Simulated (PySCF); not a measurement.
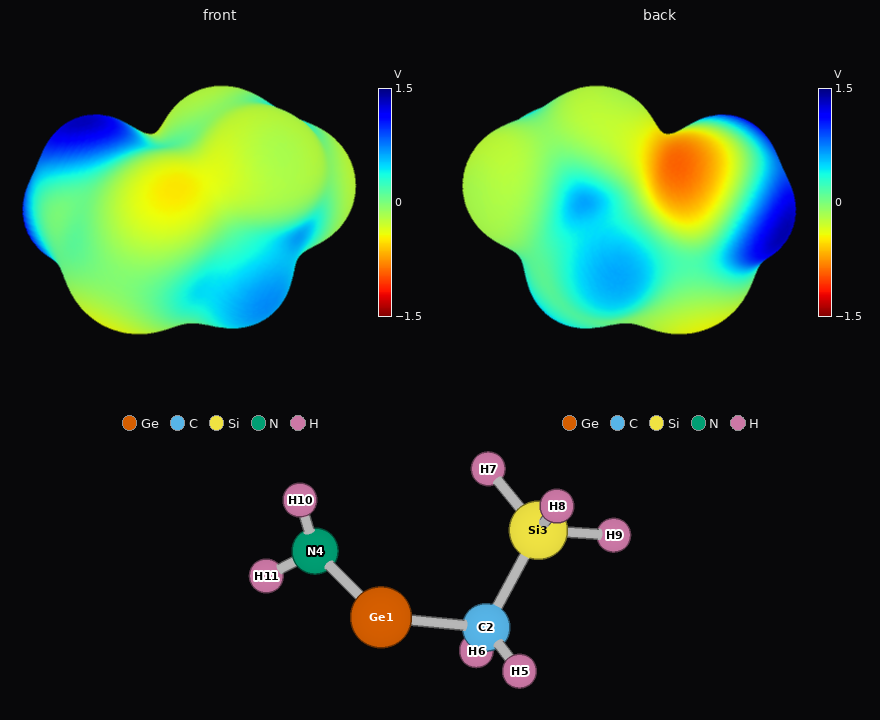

CH7GeNSi (triplet). The electrostatic potential painted on the density surface at 0.001 e/bohr³, seen from the front and from behind; red is negative and blue positive. The bare structure is drawn below in the same view.

Geometry: PBE0-D3(BJ)/def2-SVP.

The calculation used UKS B3LYP, IGLO-III on C N Si, def2-TZVP-core on Ge, pcH-1 on H, non-relativistic, mean-field spin-orbit, GIAO (PySCF).

```xyz
11

Ge    0.5403    0.8537    1.3415
C     0.3652   -0.9943    0.5957
Si    0.3839   -0.9524   -1.2852
N    -0.8962    1.9291    0.8838
H     1.2122   -1.5812    0.9834
H    -0.5664   -1.4218    0.9999
H    -0.6624   -0.0165   -1.7964
H     1.7219   -0.4942   -1.7677
H     0.1154   -2.3136   -1.8571
H    -0.7001    2.7100    0.2612
H    -1.4812    2.2527    1.6511
```

Which sites attract a positive test charge, and which a negative one?

Answer. A positive charge is drawn to the negative regions and a negative charge to the positive ones. The most negative region (about −0.9 V, or −21 kcal/mol for a unit charge) lies over N4, the most positive (about +1.3 V, or +30 kcal/mol for a unit charge) over H10 and H11.

Cost: the PySCF run behind this (11 atoms in its input) took 3.2 min (wall time) on one thread of Arm Neoverse V1, with a peak memory of 1 GiB. The host was shared with other jobs, which can slow a run.
